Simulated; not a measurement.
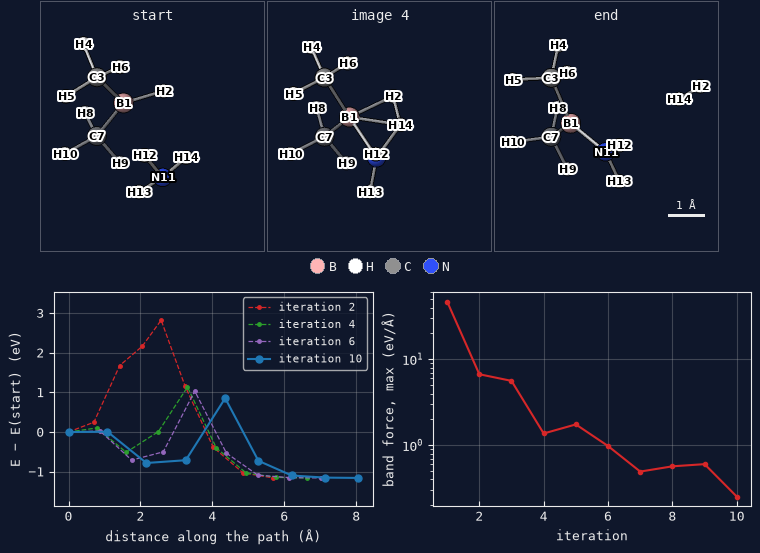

A search for the minimum-energy path of C₂H₁₀BN, made up at the start of C$_{2}$H$_{7}$B and NH3 by the nudged elastic band. Images are numbered from 0 (start) to 8 (end). The plot follows the band through its iterations. A ball-and-stick model, seen from a free direction.

Theory: RKS B3LYP-D4/6-31G* in the program. Settings: 7 movable images; climbing image; force threshold 0.05 eV/Å; iteration limit 10; starting path through a guess of the saddle point.

Question: How did the profile develop, and is the result final?

Answer: The result isn't final. The band hadn't converged when the run stopped after 10 iterations. The largest component of the band force went from 47 to 0.25 eV/Å. The barrier read from it is provisional: over the last two iterations the highest image moved from 0.90 eV to 0.85 eV. The iteration limit was low. The first iteration put the highest image at 7.67 eV. Relative to the start the highest point is image 4 at +0.85 eV and the end lies at −1.16 eV, but the profile dips to −0.78 eV at image 2 on the way, so there may be an intermediate minimum, or an end is no minimum.

Limits of the set-up: the start holds two separate molecules, 2.4 Å apart at their closest, whose relative position is a soft coordinate.

The run took 4.2 min on 1 thread of Arm Neoverse V1, on a shared host, peak memory 0.16 GiB.
